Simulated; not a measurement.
# InGa5As6 (zincblende [001] superlattice): converging the G0W0 gap

Aim: see how the G0W0 gap of InGa5As6 (zincblende [001] superlattice) on PBEsol moves with empty bands and screening cutoff, and what each rung costs.

Method: G0W0 on PBEsol, plane waves, PAW; PAW set soft_1.

**1. The starting structure**

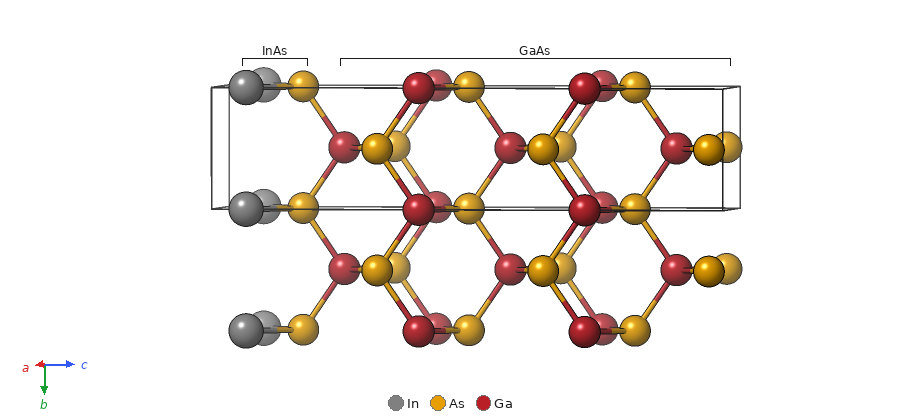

The cell as given, from the side, with the c axis across the page (indium grey, arsenic orange, gallium red). 1×2×1 cells are drawn. Some periodic images of atoms are drawn too.

The cell holds 12 atoms: 1 In, 6 As and 5 Ga. Its edges and angles: a = 4.051 Å, b = 4.052 Å, c = 17.200 Å, α = 90.0°, β = 90.0°, γ = 90.0°. It derives from InAs. Regions: InAs, 2 atoms (1 In and 1 As); GaAs, 10 atoms (5 Ga and 5 As). The structure's axis is c.

The structure was relaxed with PBEsol. The runs that relaxed it are not among those shown.

**2. 298 empty bands, screening to 60 eV**

G0W0 replaces the xc potential by the self-energy, built once from these orbitals. Only a window of levels is corrected, while the sums run over the empty bands that the input names. This step takes PAW set soft_1 files.

The input, input.yaml:

```yaml
crystal:
  lattice:
    - [4.0514542799, 0.0, 0.0]
    - [0.0, 4.0522658251, 0.0]
    - [0.0, 0.0, 17.1996840665]
  atoms:
    - { symbol: In, position: [0.0, 0.0, 0.0502204666] }
    - { symbol: As, position: [0.5, 0.0, 0.1447624294] }
    - { symbol: Ga, position: [0.5, 0.5, 0.2252626828] }
    - { symbol: As, position: [0.0, 0.5, 0.3065850392] }
    - { symbol: Ga, position: [0.0, 0.0, 0.3877817356] }
    - { symbol: As, position: [0.5, 0.0, 0.4690004033] }
    - { symbol: Ga, position: [0.5, 0.5, 0.5501807665] }
    - { symbol: As, position: [0.0, 0.5, 0.6313782432] }
    - { symbol: Ga, position: [0.0, 0.0, 0.7126023475] }
    - { symbol: As, position: [0.5, 0.0, 0.7938317561] }
    - { symbol: Ga, position: [0.5, 0.5, 0.8751659697] }
    - { symbol: As, position: [0.0, 0.5, 0.9556988446] }
kpoints:
  mp_grid: { grid: [4, 4, 2] }
hamiltonian:
  xc: pbesol
  pseudopotentials: { kind: paw, paw: { folder: soft_1 }, xc_functional: pbe }
scf:
  occupations: { method: fixed }
gw:
  n_empty_bands: 298
  ecut_chi: 60
  qp_bands: [v4, c4]
  qp_kpoints: band_edges
  screening: { model: contour_deformation }
```

The run is started by

```console
$ dft run input.yaml --threads 3 --pin off --max-ram 92160MiB --backend cuda --events-out ev --progress --plain --runs-dir out --devices 1 --max-vram 13GiB
```

Numbers of over 12 decimals in the logs are rounded to 6 here.

The log of the run:

```text
GPUs: using 1 of 1 available (devices: 1).
Engine: dft, x86_64-unknown-linux-gnu
Pseudopotentials: kind: paw
Pseudopotential: In, paw, valence charge 13, recommended cutoff 420 eV (normal), soft_1/In.paw
Pseudopotential: As, paw, valence charge 15, recommended cutoff 420 eV (normal), soft_1/As.paw
Pseudopotential: Ga, paw, valence charge 13, recommended cutoff 420 eV (normal), soft_1/Ga.paw
Functional definition: PBEsol
  exchange = pbesol_x
  correlation = pbesol_c
device memory: the entry about to start is reckoned to put 4.8 GiB on a device that reports 64.6 GiB free (of which the cap on the GPU budget leaves the run 13.0 GiB)
GPU FFT provider: cuFFT
GPU libraries: cuBLAS 13.8.2, cuFFT 12.4.0, cuSOLVER 12.3.4
Crystal: 12 atoms, lattice volume = 282.377 Å³
Basis set: ecut = 420 eV, 5545 PW (Γ)
Bands: 101, of which v1, the nominal top of the filled ones, is band 84 counted from 1 (83 counted from 0)
Symmetry: 4 space group operations
Space group: Pmm2 (ITA 25), of the structure as read, at distance tolerance 6.6e-5 Å
k-points: 18 of 32
Non-local potential: In, projectors of the file, l = 0: 2, l = 1: 2, l = 2: 2, l = 3: 1
Non-local potential: As, projectors of the file, l = 0: 2, l = 1: 2, l = 2: 3, l = 3: 1
Non-local potential: Ga, projectors of the file, l = 0: 2, l = 1: 2, l = 2: 3, l = 3: 1
PAW form: soft (Blöchl's): semilocal exchange-correlation on the pseudo side does not see the compensation charge
PAW frozen core: In, regenerated for the run's functional, and the local potential with it (the file was generated under x = pbe(κ = 0.804, μ = 0.219515), c = pbe(β = 0.066725))
PAW frozen core: As, regenerated for the run's functional, and the local potential with it (the file was generated under x = pbe(κ = 0.804, μ = 0.219515), c = pbe(β = 0.066725))
PAW frozen core: Ga, regenerated for the run's functional, and the local potential with it (the file was generated under x = pbe(κ = 0.804, μ = 0.219515), c = pbe(β = 0.066725))
PAW one-centre angular grid: In, 590 points (default); XC on 64 Gauss nodes
PAW one-centre angular grid: As, 590 points (default); XC on 64 Gauss nodes
PAW one-centre angular grid: Ga, 590 points (default); XC on 64 Gauss nodes
Initial density: superposition of atomic densities (chi_scale 0.1, normalization cell, long waves kept (reshape's long-wave potential 0.22 eV rms))
Initial wavefunctions: pseudopotential atomic-orbital guess
GPU buffer pool allocated for 108000 grid points (all kernels)
GPU transforms: local potential and band sums: pruned to the plane-wave sphere, on 27×27×120
Functional: x = pbesol(κ = 0.804, μ = 0.123457), c = pbesol(β = 0.046)
SCF iter   1: F=—  HF=-53123.489520 eV  |F-HF|=—  |Δ(HF+E_count)|=         —  Δρ=4.09e-2  dr2=3.09e0  ethr=3.10e-3  ⟨swp⟩=4.9  Hψ=5676  notcnv=0  defer=255
preconditioner: auto → Resta (q_TF=auto, 2.502 Å⁻¹)  ε∞=3.5  [insulator: Δε(μ)=0.235 eV  Ē_g=14.531 eV  n_scr=84 (ndim 8)  ℏωp=23.0 eV  f_vac=0.003  ε∞_Penn≈3.5]
SCF iter   2: F=—  HF=-53123.026100 eV  |F-HF|=—  |Δ(HF+E_count)|=   4.63e-1  Δρ=2.24e-2  dr2=1.01e0  ethr=1.84e-3  ⟨swp⟩=2.0  Hψ=2165  notcnv=0  defer=247
SCF iter   3: F=—  HF=-53122.869224 eV  |F-HF|=—  |Δ(HF+E_count)|=   1.57e-1  Δρ=5.09e-3  dr2=7.99e-1  ethr=6.00e-4  ⟨swp⟩=2.7  Hψ=1944  notcnv=0  defer=264
SCF iter   4: F=—  HF=-53122.776537 eV  |F-HF|=—  |Δ(HF+E_count)|=   9.27e-2  Δρ=1.79e-3  dr2=1.21e-2  ethr=4.76e-4  ⟨swp⟩=2.2  Hψ=2106  notcnv=0  defer=269
SCF iter   5: F=—  HF=-53122.784178 eV  |F-HF|=—  |Δ(HF+E_count)|=   7.64e-3  Δρ=8.18e-4  dr2=1.88e-3  ethr=7.20e-6  ⟨swp⟩=2.1  Hψ=2906  notcnv=0  defer=270
SCF iter   6: F=—  HF=-53122.783548 eV  |F-HF|=—  |Δ(HF+E_count)|=   6.29e-4  Δρ=2.06e-4  dr2=1.31e-4  ethr=1.12e-6  ⟨swp⟩=2.0  Hψ=3115  notcnv=0  defer=270
SCF iter   7: F=—  HF=-53122.783718 eV  |F-HF|=—  |Δ(HF+E_count)|=   1.70e-4  Δρ=7.67e-5  dr2=1.19e-5  ethr=7.82e-8  ⟨swp⟩=2.0  Hψ=2599  notcnv=0  defer=199
SCF iter   8: F=—  HF=-53122.783746 eV  |F-HF|=—  |Δ(HF+E_count)|=   2.72e-5  Δρ=3.64e-5  dr2=2.48e-6  ethr=7.09e-9  ⟨swp⟩=2.0  Hψ=3159  notcnv=0  defer=191
SCF iter   9: F=—  HF=-53122.783749 eV  |F-HF|=—  |Δ(HF+E_count)|=   3.45e-6  Δρ=1.35e-5  dr2=3.84e-7  ethr=1.47e-9  ⟨swp⟩=2.0  Hψ=3139  notcnv=0  defer=191
SCF iter  10: F=—  HF=-53122.783749 eV  |F-HF|=—  |Δ(HF+E_count)|=   4.12e-7  Δρ=5.18e-6  dr2=7.91e-8  ethr=5.95e-11  ⟨swp⟩=9.9  Hψ=8136  notcnv=0
SCF iter  11: F=-53122.783749 eV  HF=-53122.783749 eV  |F-HF|=5.46e-9  |Δ(HF+E_count)|=   3.11e-8  Δρ=1.94e-6  dr2=1.82e-8  ethr=4.71e-11  ⟨swp⟩=3.1  Hψ=4557  notcnv=0
SCF 1 converged in 11 iterations: F = -53122.783749 eV  dr2 = 1.82e-8
  greatest PAW one-centre occupation: 0.999 electrons in one spin orbital (limit 2), on the As atom at site 7 (counted from 0), in its partial waves of l = 2
device memory: the entry about to start is reckoned to put 5.8 GiB (of the 6.0 GiB reckoned in all, the device holds 0.2 GiB already) on a device that reports 70.2 GiB free (of which the cap on the GPU budget leaves the run 12.8 GiB)
NSCF: frozen V_eff on 18 k-points
the band table was solved once the SCF had ended and its energy, with any forces and stress, was formed, with the checks that follow a solve (6786 applications of the Hamiltonian). They found nothing against the state; the energy, forces and stress were not computed again (output.eigenvalues in the input reference)
device memory: the entry about to start is reckoned to put 6.7 GiB on a device that reports 70.2 GiB free (of which the cap on the GPU budget leaves the run 13.0 GiB)
NSCF: frozen V_eff on 18 k-points
G₀W₀ screening: q 1/18
[... further progress lines ...]
SCF converged after 11 iterations
Free energy (F): -53122.783749 eV
Harris-Foulkes:  -53122.783749 eV  (|F-HF|=5.46e-9)
Internal energy: -53122.783749 eV  (E = F + TS)
E sigma→0 (E₀):  -53122.783749 eV
Fermi energy:    7.741349 eV
--- Per-component energies (eV) ---
  E_band       = -1944.366450
  E_kinetic    = 1366.643725
  E_local      = -22062.656675  (includes V_loc(G=0)·N_el)
  E_nonlocal   = -2483.492515
  E_hartree    = 12520.815232
  E_xc         = -875.616237
  E_vxc        = -812.236450  (∫ρ·V_xc dr)
  E_paw        = -25726.401696  (= ΣΔE_a)
  E_vpaw       = -2994.248642  (= ΣTr[D̂ρ^β])
  E_aug_tail   = -0.000905  (compensation charges beyond the density's cutoff)
  E_ewald      = -15872.424058
  E_core_change = 10.349380  (= ΣΔE_core)
  E_smearing   = -0.000000  (= −TS)
  E_closure    = 0.000000  (closes the sum)
  Σ components = -53122.783749   (vs F -53122.783749, Δ=0.00e0)
--- Band table (eV; the first three rows and the last of 18) ---
  k-point 0: bands = [... 80 lower, 6.8561, 7.6616, 7.7400, 7.7413, 7.9173, 8.9788, 9.0626, 9.2490, ... 13 higher]
  k-point 1: bands = [... 80 lower, 7.3084, 7.3098, 7.5144, 7.5161, 8.9542, 8.9580, 9.1744, 9.2130, ... 13 higher]
  k-point 2: bands = [... 80 lower, 6.8604, 6.9257, 6.9432, 7.4993, 9.0426, 9.1497, 9.5157, 9.7438, ... 13 higher]
  k-point 17: bands = [... 80 lower, 4.9051, 4.9338, 4.9339, 4.9668, 9.5513, 9.5517, 9.6246, 9.6246, ... 13 higher]
--- G₀W₀: contour deformation, 8 samples at zero and on the imaginary axis and 1 off it, 32 q-points, 298 empty bands' worth ---
  eigenvalues of the whole cell's RPA ε∞ on this k-mesh (on a slab, of 1 + 4πα/V) = 292.8071, 805.6179, 822.1222; static W/v taken at q = 0 is 0.000238
  gw.qp_kpoints: band_edges: 12 of 18 stored k-points solved, in 1 pass; an edge of the gap read off the rows below is read off those points alone
    valence top: of the k-points left out ik 8 came nearest to being solved in a further pass, in band 84 (counted from 1, as in the quasiparticle table): it holds the edge there only if its correction is more favourable than any solved in that band by at least 1.092 eV; those differ by 0.141 eV
    conduction bottom: of the k-points left out ik 8 came nearest to being solved in a further pass, in band 85 (counted from 1, as in the quasiparticle table): it holds the edge there only if its correction is more favourable than any solved in that band by at least 1.153 eV; those differ by 0.594 eV
    ik  band        ε_KS         Σx   Σc(E_QP)       V_xc       Z   E_QP_lin       E_QP  E_QP is
     0    81      6.8561   -16.0485     1.7033   -14.2254  0.7456     6.7358     6.7363  root
     0    82      7.6616   -16.1214     0.8982   -15.2059  0.7606     7.6443     7.6443  root
     0    83      7.7400   -16.7753     1.4297   -15.2877  0.7560     7.6821     7.6822  root
     0    84      7.7413   -16.7766     1.4300   -15.2889  0.7560     7.6835     7.6836  root
     0    85      7.9173   -12.1548    -2.9844   -15.8997  0.7707     8.7004     8.6778  root
     0    86      8.9788    -6.9619    -3.6590   -10.8237  0.7700     9.1830     9.1816  root
     0    87      9.0626    -7.6190    -3.6456   -11.5415  0.7667     9.3424     9.3396  root
     0    88      9.2490    -7.4722    -3.6543   -11.3953  0.7676     9.5205     9.5178  root
     1    81      7.3084   -16.4918     1.5257   -14.8762  0.7527     7.2182     7.2185  root
     1    82      7.3098   -16.4930     1.5259   -14.8772  0.7527     7.2196     7.2199  root
     1    83      7.5144   -16.4057     1.4801   -14.8547  0.7529     7.4434     7.4436  root
     1    84      7.5161   -16.4075     1.4803   -14.8564  0.7529     7.4452     7.4454  root
     1    85      8.9542    -7.4360    -3.5800   -11.2504  0.7688     9.1905     9.1886  root
     1    86      8.9580    -8.0743    -3.5186   -11.8966  0.7680     9.2651     9.2618  root
     1    87      9.1744   -10.9768    -3.1650   -14.6598  0.7602     9.7032     9.6923  root
     1    88      9.2130   -11.5593    -2.9404   -14.9873  0.7587     9.7097     9.7006  root
     2    81      6.8604   -15.8704     1.3264   -14.4765  0.7532     6.7927     6.7929  root
     2    82      6.9257   -16.2672     1.7178   -14.4365  0.7473     6.8123     6.8128  root
     2    83      6.9432   -15.7880     1.2897   -14.4354  0.7536     6.8801     6.8803  root
     2    84      7.4993   -16.6113     1.5477   -14.9935  0.7529     7.4291     7.4293  root
     2    85      9.0426    -9.9311    -3.3442   -13.7948  0.7658     9.5730     9.5621  root
     2    86      9.1497    -9.9235    -3.3997   -13.8430  0.7658     9.6803     9.6693  root
     2    87      9.5157    -7.7755    -3.7593   -11.8510  0.7642     9.8360     9.8320  root
     2    88      9.7438    -9.6725    -3.7062   -13.9069  0.7555    10.2851    10.2720  root
[...]
17    81      4.9051   -15.3801     2.2665   -12.9066  0.7226     4.6963     4.6981  root
    17    82      4.9339   -15.1261     2.2033   -12.7265  0.7234     4.7358     4.7375  root
    17    83      4.9339   -15.1261     2.2033   -12.7265  0.7234     4.7358     4.7375  root
    17    84      4.9668   -15.3003     2.2954   -12.8059  0.7192     4.7660     4.7678  root
    17    85      9.5513    -7.0586    -3.6200   -10.8764  0.7702     9.7506     9.7492  root
    17    86      9.5517    -7.0582    -3.6201   -10.8762  0.7704     9.7510     9.7496  root
    17    87      9.6246    -7.0940    -3.6662   -10.9550  0.7697     9.8206     9.8194  root
    17    88      9.6246    -7.0940    -3.6662   -10.9550  0.7697     9.8206     9.8194  root
```

Wall time 41 s (1 × NVIDIA H100 80GB HBM3 (shared by 6 runs) with 3 threads of AMD EPYC 7R13 (Zen 3), shared host); peak memory 2.2 GiB.

This step gave:

| Item | Value |
| --- | --- |
| bands summed | 382 |
| RPA ε∞ on this mesh (eigenvalues) | 292.8, 805.6, 822.1 |
| plane waves in the screening matrix | 313 |
| q-points in the mesh | 32 |
| G0W0 gap on the mesh | 0.9941 eV |
| k of the valence top | 0, 0, 0 |
| k of the conduction bottom | 0, 0, 0 |
| starting gap on the mesh | 0.1759 eV |
| Z at the valence top | 0.7560 |
| Z at the conduction bottom | 0.7707 |
| least direct G0W0 gap on the computed points | 0.9941 eV |

The gap on the mesh goes from 0.18 eV to 0.99 eV, a correction of +0.82 eV. Between the two edge states, bare exchange in place of the xc potential would open the gap by 5.23 eV, and correlation takes back 4.41 eV.

**3. 1177 empty bands, screening to 150 eV**

Bands and screening cutoff are moved together, since each hides the error of the other.

input.yaml: that of step 2 with these lines changed.

```diff
@@ -26,4 +26,4 @@
 gw:
-  n_empty_bands: 298
-  ecut_chi: 60
+  n_empty_bands: 1177
+  ecut_chi: 150.0
   qp_bands: [v4, c4]
```

The log of the run:

```text
GPUs: using 1 of 1 available (devices: 1).
[...]
GPU FFT provider: cuFFT
GPU libraries: cuBLAS 13.8.2, cuFFT 12.4.0, cuSOLVER 12.3.4
Crystal: 12 atoms, lattice volume = 282.377 Å³
Basis set: ecut = 420 eV, 5545 PW (Γ)
Bands: 101, of which v1, the nominal top of the filled ones, is band 84 counted from 1 (83 counted from 0)
[... 1 set-up line as in the run before ...]
[...]
k-points: 18 of 32
[...]
GPU buffer pool allocated for 108000 grid points (all kernels)
[...]
SCF iter   1: F=—  HF=-53123.489520 eV  |F-HF|=—  |Δ(HF+E_count)|=         —  Δρ=4.09e-2  dr2=3.09e0  ethr=3.10e-3  ⟨swp⟩=4.9  Hψ=5676  notcnv=0  defer=255
[...]
SCF iter  11: F=-53122.783749 eV  HF=-53122.783749 eV  |F-HF|=5.46e-9  |Δ(HF+E_count)|=   3.11e-8  Δρ=1.94e-6  dr2=1.82e-8  ethr=4.71e-11  ⟨swp⟩=3.1  Hψ=4557  notcnv=0
SCF 1 converged in 11 iterations: F = -53122.783749 eV  dr2 = 1.82e-8
[...]
NSCF: frozen V_eff on 18 k-points
[...]
G₀W₀ screening: q 1/18
[... further progress lines ...]
SCF converged after 11 iterations
Free energy (F): -53122.783749 eV
[...]
Internal energy: -53122.783749 eV  (E = F + TS)
E sigma→0 (E₀):  -53122.783749 eV
Fermi energy:    7.741349 eV
[...]
--- Band table (eV; the first three rows and the last of 18) ---
  k-point 0: bands = [... 80 lower, 6.8561, 7.6616, 7.7400, 7.7413, 7.9173, 8.9788, 9.0626, 9.2490, ... 13 higher]
  k-point 1: bands = [... 80 lower, 7.3084, 7.3098, 7.5144, 7.5161, 8.9542, 8.9580, 9.1744, 9.2130, ... 13 higher]
  k-point 2: bands = [... 80 lower, 6.8604, 6.9257, 6.9432, 7.4993, 9.0426, 9.1497, 9.5157, 9.7438, ... 13 higher]
  k-point 17: bands = [... 80 lower, 4.9051, 4.9338, 4.9339, 4.9668, 9.5513, 9.5517, 9.6246, 9.6246, ... 13 higher]
[...]
0    81      6.8561   -16.0485     1.3442   -14.2254  0.7436     6.3678     6.3771  root
     0    82      7.6616   -16.1214     0.4991   -15.2059  0.7581     7.2400     7.2452  root
     0    83      7.7400   -16.7753     1.0248   -15.2877  0.7536     7.2696     7.2773  root
     0    84      7.7413   -16.7766     1.0249   -15.2889  0.7536     7.2709     7.2786  root
     0    85      7.9173   -12.1548    -3.4789   -15.8997  0.7697     8.1850     8.1832  root
     0    86      8.9788    -6.9619    -3.8581   -10.8237  0.7700     8.9825     8.9825  root
     0    87      9.0626    -7.6190    -3.8790   -11.5415  0.7664     9.1062     9.1061  root
     0    88      9.2490    -7.4722    -3.8897   -11.3953  0.7676     9.2824     9.2825  root
[...]
17    85      9.5513    -7.0586    -3.8333   -10.8764  0.7702     9.5359     9.5359  root
    17    86      9.5517    -7.0582    -3.8334   -10.8762  0.7702     9.5364     9.5363  root
    17    87      9.6246    -7.0940    -3.8700   -10.9550  0.7694     9.6156     9.6156  root
    17    88      9.6246    -7.0940    -3.8700   -10.9550  0.7694     9.6156     9.6156  root
```

Elapsed: 2.5 min, on 1 × NVIDIA H100 80GB HBM3 (shared by 6 runs) with 3 threads; peak memory 7.9 GiB.

Numbers from this step:

- bands summed: 1261
- RPA ε∞ on this mesh (eigenvalues): 293.2, 807.4, 823.9
- plane waves in the screening matrix: 1147
- q-points in the mesh: 32
- G0W0 gap on the mesh: 0.9046 eV
- k of the valence top: 0, 0, 0
- k of the conduction bottom: 0, 0, 0
- starting gap on the mesh: 0.1759 eV
- Z at the valence top: 0.7536
- Z at the conduction bottom: 0.7697
- least direct G0W0 gap on the computed points: 0.9046 eV

Against the run with 4×4×2 mesh, 298 empty bands, screening to 60 eV, PAW set soft_1 files, the gap moves by −0.09 eV.

**4. Side by side**

Times are wall times on 1 × NVIDIA H100 80GB HBM3 (shared by 6 runs) with 3 threads of AMD EPYC 7R13 (Zen 3), shared host, good to a factor of about two.

```tsv
mesh	files	frequency	bands summed	cutoff (eV)	start (eV)	G0W0 (eV)	time	host memory (GiB)
4×4×2	PAW set soft_1	contour deformation	382	60	0.176	0.994	41 s	2.2
4×4×2	PAW set soft_1	contour deformation	1261	150	0.176	0.905	2.5 min	7.9
```

The parts of the quasiparticle energy at the two band edges (eV; QP = start + Σx + Σc − Vxc):

```tsv
run	edge	start	Σx	Σc	Vxc	Z	QP
382 bands	valence top	7.74	-16.78	1.43	-15.29	0.76	7.68
382 bands	conduction bottom	7.92	-12.15	-2.98	-15.90	0.77	8.68
1261 bands	valence top	7.74	-16.78	1.02	-15.29	0.75	7.28
1261 bands	conduction bottom	7.92	-12.15	-3.48	-15.90	0.77	8.18
```

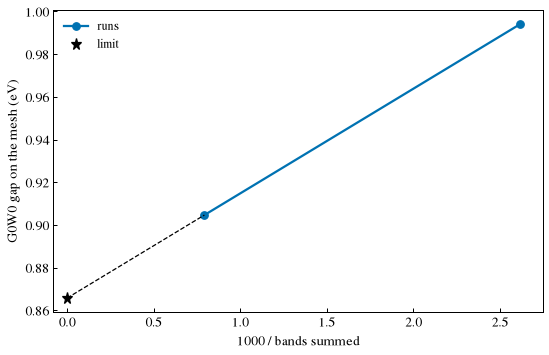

The gap against one over the number of bands; the dashed line carries the two highest rungs to the limit.

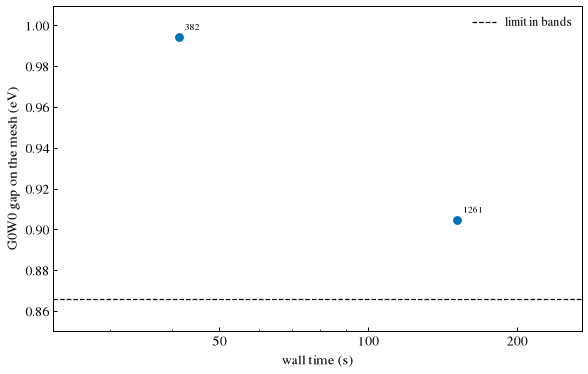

Result against wall time.

**5. What came out**

```yaml
382_bands_60_ev: 0.994 eV
1261_bands_150_ev: 0.905 eV
estimated_limit_in_bands_and_cutoff: 0.87 eV
mesh_and_start: 4×4×2, PBEsol
```

**Reading.** A line in one over the bands through the two rungs gives 0.87 eV, −0.04 eV from the top rung; with two points alone it is an unchecked estimate. The rungs stand 0.13 eV (382 bands) and 0.04 eV (1261 bands) from it. From 382 to 1261 bands the gap moves by −0.09 eV while the time grows 3.7-fold. Σc changes by −0.41 eV at the valence top and −0.49 eV at the conduction bottom, so the levels themselves move more than the gap between them. The 4×4×2 mesh is coarse for this cell (its supercell is 16 Å along the shortest edge). The RPA ε∞ on it, from the PBEsol start, is 293.25, 807.37 and 823.92; such meshes misread the long-range screening, most where the gap is narrow. On this mesh the RPA ε∞ passes 90, more than nearly any semiconductor shows; a coarse mesh does this where one point with a narrow direct gap carries much weight. The screening is then too strong, and the G0W0 gap should not be taken as the material's. The many-body steps are scalar-relativistic: spin-orbit coupling is not in them.

[Paths, hosts, dates, memory and timing lines, banners, echoed tables and standing remarks are left out of the program output.]

[Logs are printed without paths, hosts, clocks, repeated set-up lines and the standing remarks that a program may print on its own settings, such as how far it seeks lower states.]

[Runs of the session that timed out or met a known fault of the program may be left out.]

[Cells called generated may have been cut or substituted from an entry of the Crystallography Open Database or the Materials Project.]

[Hosts, paths, dates, database ids (printed as entryN), source tags and the programs' standing remarks are cut or masked in the printed files.]
